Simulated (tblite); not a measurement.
**singlet CHClNOSi+ at 3 levels**

Aim: a comparison of 3 runs (GFN1-xTB, GFN2-xTB, IPEA1-xTB) of singlet CHClNOSi+. 

The results are computed with tblite 0.8.0.

38 further runs of the same task are left out: 38 set aside as unsound or not needed.

### Step 1. Starting point

CHClNOSi+: 6 atoms, total charge +1, spin state singlet. As SMILES of the parent species, `O=C=N[SiH]Cl`. The shape is that of a GFN2-xTB optimisation. This is one conformer, not always the lowest. That shape belongs to the parent species and isn't relaxed for this state.

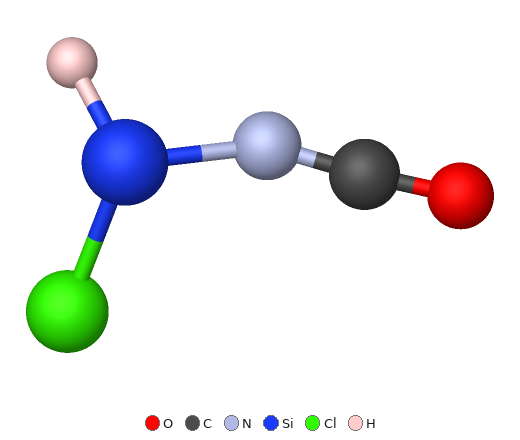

The structure, seen from a chosen angle (oxygen red, carbon dark grey, nitrogen light blue, silicon blue, chlorine green, hydrogen pink).

### Step 2. Energy and gradient at GFN1-xTB (run 1)

xtb_job.py reads:

```python
# GFN1-xTB energy and gradient with ASE
import json
import numpy as np
from ase import Atoms
from ase.units import Bohr
from tblite.ase import TBLite
from ase.units import Hartree
from ase.units import Debye

molecule = Atoms(["O", "C", "N", "Si", "Cl", "H"], positions=Bohr * np.array([
    [-1.943394, 3.577478, 3.269188],
    [-1.189564, 1.882734, 2.115133],
    [-0.545772, 0.045958, 0.980447],
    [1.474156, -1.610273, -0.943087],
    [1.889594, 0.183757, -4.281212],
    [0.314980, -4.079654, -1.140469],
]))
start = molecule.get_positions()

molecule.calc = TBLite(method="GFN1-xTB", charge=1, accuracy=0.1, spin_polarization=1.0)
print(f"Energy: {molecule.get_potential_energy() / Hartree:.6f} Eh")
print(f"Dipole: {np.linalg.norm(molecule.get_dipole_moment()) / Debye:.4f} D")
for a, q in zip(molecule, molecule.get_charges()):
    print(f"{a.symbol}{a.index + 1} {q:+.4f}")
print("Forces (eV/angstrom):")
for a, F in zip(molecule, molecule.get_forces()):
    print(f"{a.symbol:<2} {F[0]:11.6f} {F[1]:11.6f} {F[2]:11.6f}")
json.dump(dict(energy=molecule.get_potential_energy(), forces=molecule.get_forces().tolist(), dipole=molecule.get_dipole_moment().tolist(), charges=molecule.get_charges().tolist(),
               symbols=molecule.get_chemical_symbols(), start=start.tolist(), final=molecule.positions.tolist()), open("results.json", "w"))
```

Command:

```
$ python xtb_job.py
```

Output:

```text
------------------------------------------------------------
  cycle        total energy    energy error   density error
------------------------------------------------------------
      1     -15.89720579778  -1.6064756E+01   5.3059449E-01
      2     -16.23642970326  -3.3922391E-01   2.5444847E-01
      3     -16.24998593294  -1.3556230E-02   1.3441933E-01
      4     -16.25138618873  -1.4002558E-03   3.3521201E-02
      5     -16.25296098298  -1.5747943E-03   1.5540121E-02
      6     -16.25441440561  -1.4534226E-03   5.2895395E-03
      7     -16.25431166411   1.0274150E-04   5.6870575E-03
      8     -16.25445166640  -1.4000229E-04   1.3677021E-03
      9     -16.25445836301  -6.6966040E-06   6.4964396E-04
     10     -16.25446024209  -1.8790870E-06   6.5844250E-05
     11     -16.25446025664  -1.4547386E-08   2.9054298E-05
     12     -16.25446026016  -3.5180037E-09   2.2657457E-07
------------------------------------------------------------

 total:                                   0.012 sec
Energy: -16.254460 Eh
Dipole: 7.9039 D
O1 -0.3100
C2 +0.6196
N3 -0.2961
Si4 +0.6539
Cl5 +0.2187
H6 +0.1139
Forces (eV/angstrom):
O     0.578169   -1.193237   -0.896874
C    -1.362568    2.673827    2.137330
N     1.575672   -1.672897   -1.107197
Si   -1.808069    1.111473   -1.936690
Cl    0.429164   -0.782266    1.418007
H     0.587632   -0.136899    0.385425
```

It took 0.35 s on 1 thread of Intel Xeon at 2.70GHz, shared host.

### Step 3. Energy and forces at GFN2-xTB (run 2)

script.py reads:

```python
# GFN2-xTB energy and gradient
import json
import numpy as np
from tblite.interface import Calculator
from tblite.interface import symbols_to_numbers

geometry = """
O     -1.028400     1.893120     1.729980
C     -0.629490     0.996300     1.119280
N     -0.288810     0.024320     0.518830
Si     0.780090    -0.852120    -0.499060
Cl     0.999930     0.097240    -2.265520
H      0.166680    -2.158860    -0.603510
"""
lines = [l.split() for l in geometry.strip().splitlines()]
symbols = [l[0] for l in lines]
numbers = np.array(symbols_to_numbers(symbols))
positions = np.array([l[1:4] for l in lines], float) / 0.529177210903

calc = Calculator("GFN2-xTB", numbers, positions, charge=1, uhf=0)
calc.set("verbosity", 0)
calc.set("accuracy", 0.1)
calc.add("spin-polarization", 1.0)
wfn = calc.singlepoint()

print(f"Energy: {wfn.get('energy') * 627.5095:.8f} kcal/mol")
eps = np.atleast_2d(wfn.get("orbital-energies")) * 27.211386
occ = np.atleast_2d(wfn.get("orbital-occupations"))
filled = occ.sum(axis=0) if eps.shape[0] == 1 else occ[0]
homo = np.nonzero(filled > 0.5)[0].max()
print(f"HOMO {eps[0, homo]:.4f} eV")
if homo + 1 < eps.shape[1]:
    print(f"LUMO {eps[0, homo + 1]:.4f} eV, gap {eps[0, homo + 1] - eps[0, homo]:.4f} eV")
mu = wfn.get("dipole") * 2.541746
print(f"Dipole moment: {np.linalg.norm(mu):.4f} D, components " + " ".join(f"{c:.4f}" for c in mu))
q = wfn.get("charges")
g = wfn.get("gradient")
print("atom     charge      dE/dx        dE/dy        dE/dz   (Eh/bohr)")
for i, s in enumerate(symbols):
    print(f"{s:<2}{i + 1:<3} {q[i]:9.4f} {g[i, 0]:12.7f} {g[i, 1]:12.7f} {g[i, 2]:12.7f}")
print(f"gradient norm {np.linalg.norm(g):.6f} Eh/bohr")
out = {k: np.asarray(wfn.get(k)).tolist() for k in ("energy", "gradient", "charges", "dipole", "orbital-energies", "orbital-occupations")}
out.update(symbols=symbols, positions=(positions * 0.529177210903).tolist())
json.dump(out, open("results.json", "w"))
```

Command:

```
$ python script.py
```

Output:

```text
Energy: -9739.32862633 kcal/mol
HOMO -17.7934 eV
LUMO -14.8740 eV, gap 2.9194 eV
Dipole moment: 6.0233 D, components 4.0089 -3.1885 -3.1690
atom     charge      dE/dx        dE/dy        dE/dz   (Eh/bohr)
O 1     -0.0961   -0.0149014    0.0358737    0.0250203
C 2      0.3635    0.0268659   -0.0669481   -0.0479198
N 3     -0.1585   -0.0363973    0.0416782    0.0260348
Si4      0.6209    0.0502822   -0.0274879    0.0316140
Cl5      0.1099   -0.0119573    0.0108830   -0.0239997
H 6      0.1602   -0.0138922    0.0060011   -0.0107497
gradient norm 0.137259 Eh/bohr
```

It took 0.19 s on 1 thread of Intel Xeon at 2.70GHz, shared host.

### Step 4. Energy and forces at IPEA1-xTB (run 3)

job.py reads:

```python
"""IPEA1-xTB energy and gradient"""
import json
import numpy as np
from tblite.interface import Calculator
from tblite.interface import symbols_to_numbers

geometry = """
O     -1.028400     1.893120     1.729980
C     -0.629490     0.996300     1.119280
N     -0.288810     0.024320     0.518830
Si     0.780090    -0.852120    -0.499060
Cl     0.999930     0.097240    -2.265520
H      0.166680    -2.158860    -0.603510
"""
lines = [l.split() for l in geometry.strip().splitlines()]
symbols = [l[0] for l in lines]
numbers = np.array(symbols_to_numbers(symbols))
positions = np.array([l[1:4] for l in lines], float) / 0.52917721

xtb = Calculator("IPEA1-xTB", numbers, positions, charge=1, uhf=0)
xtb.set("accuracy", 0.1)
xtb.add("spin-polarization", 1.0)
wfn = xtb.singlepoint()

print(f"E(total): {wfn.get('energy') * 27.211386:.8f} eV")
eps = np.atleast_2d(wfn.get("orbital-energies")) * 27.211386
occ = np.atleast_2d(wfn.get("orbital-occupations"))
filled = occ.sum(axis=0) if eps.shape[0] == 1 else occ[0]
homo = np.nonzero(filled > 0.5)[0].max()
print("  MO   occupation   energy/eV")
for i in range(max(0, homo - 4), min(eps.shape[1], homo + 5)):
    print(f"{i + 1:4d} {filled[i]:10.4f} {eps[0, i]:12.4f}")
mu = wfn.get("dipole") * 2.541746
print(f"Dipole moment: {np.linalg.norm(mu):.4f} D, components " + " ".join(f"{c:.4f}" for c in mu))
q = wfn.get("charges")
g = wfn.get("gradient")
print("atom     charge      dE/dx        dE/dy        dE/dz   (Eh/bohr)")
for i, s in enumerate(symbols):
    print(f"{s:<2}{i + 1:<3} {q[i]:9.4f} {g[i, 0]:12.7f} {g[i, 1]:12.7f} {g[i, 2]:12.7f}")
print(f"gradient norm {np.linalg.norm(g):.6f} Eh/bohr")
out = {k: np.asarray(wfn.get(k)).tolist() for k in ("energy", "gradient", "charges", "dipole", "orbital-energies", "orbital-occupations")}
out.update(symbols=symbols, positions=(positions * 0.529177210903).tolist())
json.dump(out, open("results.json", "w"))
```

Command:

```
$ python job.py
```

Output:

```text
------------------------------------------------------------
  cycle        total energy    energy error   density error
------------------------------------------------------------
      1     -16.90560881832  -1.7115187E+01   4.5807080E-01
      2     -17.08131157862  -1.7570276E-01   3.0544215E-01
      3     -17.28311955686  -2.0180798E-01   2.0124094E-01
      4     -17.40773453536  -1.2461498E-01   3.6245934E-02
      5     -17.41644194983  -8.7074145E-03   1.2177801E-02
      6     -17.41675633647  -3.1438664E-04   6.5576264E-03
      7     -17.41699064583  -2.3430935E-04   2.9362161E-03
      8     -17.41697934156   1.1304265E-05   2.1441762E-03
      9     -17.41702135265  -4.2011090E-05   3.6823399E-04
     10     -17.41702251196  -1.1593136E-06   8.5991107E-05
     11     -17.41702256957  -5.7604758E-08   1.3188526E-05
     12     -17.41702257102  -1.4549961E-09   3.8817537E-07
------------------------------------------------------------

 total:                                   0.010 sec
E(total): -473.94132415 eV
  MO   occupation   energy/eV
   9     1.0000     -18.9024
  10     1.0000     -18.5565
  11     1.0000     -18.3773
  12     1.0000     -18.3052
  13     1.0000     -17.8043
  14     0.0000     -14.4021
  15     0.0000     -11.9259
  16     0.0000     -10.9217
  17     0.0000     -10.5508
Dipole moment: 6.8625 D, components 5.1858 -4.4177 -0.8283
atom     charge      dE/dx        dE/dy        dE/dz   (Eh/bohr)
O 1     -0.0883   -0.0195398    0.0406864    0.0292772
C 2      0.3319    0.0432668   -0.0828523   -0.0629984
N 3     -0.1455   -0.0523461    0.0510958    0.0410441
Si4      0.6257    0.0536689   -0.0253533    0.0444659
Cl5      0.1347   -0.0060528    0.0252240   -0.0454733
H 6      0.1415   -0.0189969   -0.0088006   -0.0063156
gradient norm 0.177072 Eh/bohr
```

Wall time 0.19 s (1 thread of Intel Xeon at 2.70GHz, shared host).

### Step 5. Overview of the runs

```csv
run,level,energy (Eh),largest force (eV/Å),wall time
1,GFN1-xTB,-16.254460,3.684,0.35 s
2,GFN2-xTB,-15.520607,4.453,0.19 s
3,IPEA1-xTB,-17.417023,5.796,0.19 s
```

### Step 6. What came out

```
                       quantity         value
            run 3: total energy  -17.41702 Eh
             run 3: HOMO energy     -17.80 eV
             run 3: LUMO energy     -14.40 eV
           run 3: HOMO–LUMO gap       3.40 eV
run 3: largest force on an atom    5.796 eV/Å
```

**Reading.** Force-field and semi-empirical energies have zeros of their own, so their totals don't compare. All runs together took 0.73 s, the longest 0.35 s.
